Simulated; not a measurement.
## Electronic structure of RaSe (slab) in real space

The calculation's input:

```
crystal:
  lattice:
    - [4.8492244527, 0.0, 0.0]
    - [0.0, 4.8492244527, 0.0]
    - [0.0, 0.0, 21.857838988]
  atoms:
    - { symbol: Ra, position: [0.0, 0.0, 0.3431263266] }
    - { symbol: Se, position: [0.5, 0.5, 0.3431263266] }
    - { symbol: Ra, position: [0.5, 0.5, 0.5] }
    - { symbol: Se, position: [0.0, 0.0, 0.5] }
    - { symbol: Ra, position: [0.0, 0.0, 0.6568736734] }
    - { symbol: Se, position: [0.5, 0.5, 0.6568736734] }
basis:
  ecutwfc: 600
  ecutrho_ratio: 5
kpoints:
  mp_grid: { grid: [6, 6, 1] }
hamiltonian:
  xc: pbe
scf:
  occupations: { method: gaussian, width: 0.05 }
output:
  forces: true
  eigenvalues: true
  write_density: true
  write_potential: true
  elf: true
  volumetric_format: npy
efield:
  axis: 3
  dipole_correction: true
  ramp_width: 0.04
```

Run with:

```sh
dft run input.yaml --threads 2 --pin off --max-ram 5632MiB --backend cpu --events-out ev --progress --plain --runs-dir out
```

Built by placing these elements on a known structure type.

Theory: DFT PBE, scalar-relativistic, plane waves, PAW.

The density is the valence pseudo-density of a PAW calculation; it isn't the true density close to the nuclei.

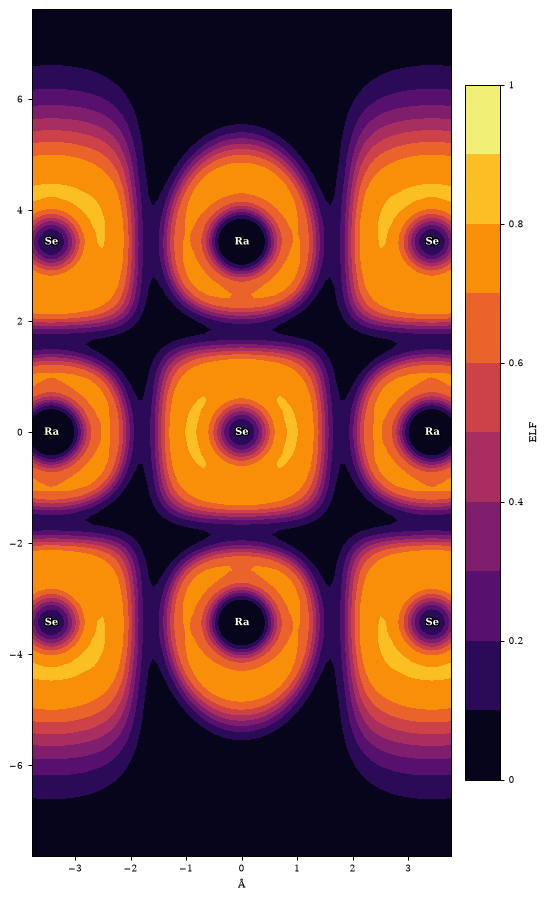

Figure 1. ELF on the (110) plane of the calculation cell, a cut from vacuum to vacuum.

**Read the bonding off the picture.**

Atoms in the plane: Ra and Se. Ra–Se (3.43 Å): the ELF is about 0.15 at the midpoint (no shared electron pair shows on this line). The features right at Ra lie inside the PAW spheres, where the map follows smoothed inner orbitals and isn't to be read closely.

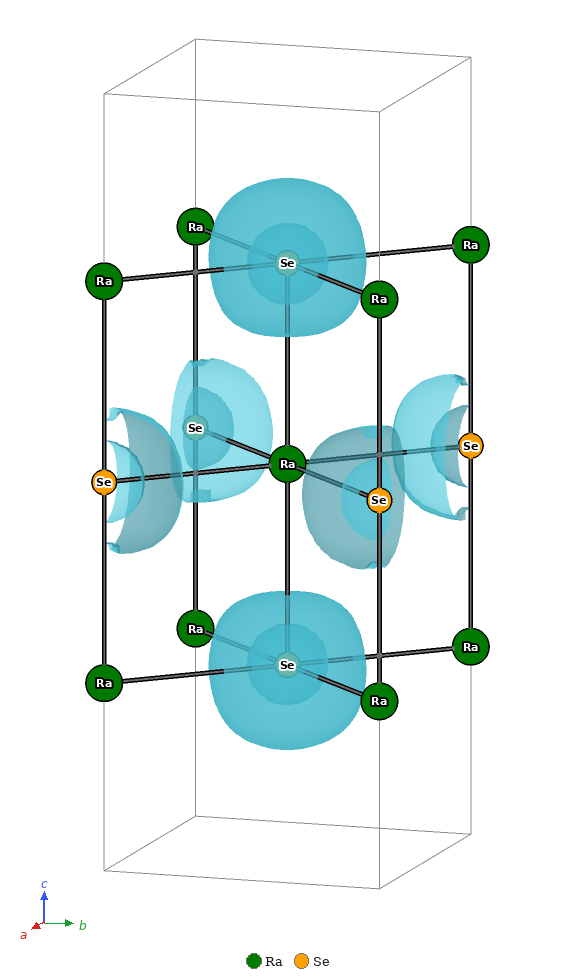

Figure 2. Isosurface of the ELF at 0.75 (cyan), seen slightly off an axis. Core shells and regions of very low density are left out. Sticks mark near contacts.

**What do the ELF domains correspond to?**

The ELF exceeds this value in three regions wrapped around Se (the valence shell of each), counted in one cell of 6 atoms. Counts are for one cell; the picture repeats the cell along the surface.

**Does the calculation make it a metal, or give it a gap?**

It is gapped, with a Kohn–Sham gap of 2.2 eV on the k-point mesh, an upper bound to the gap of this method.

Timing: the PBE single point behind this (6 atoms in its input) took 48 s of wall time on 2 threads of Arm Neoverse V1, with a peak memory of 1.8 GiB. The host was shared, and the program was a development build.
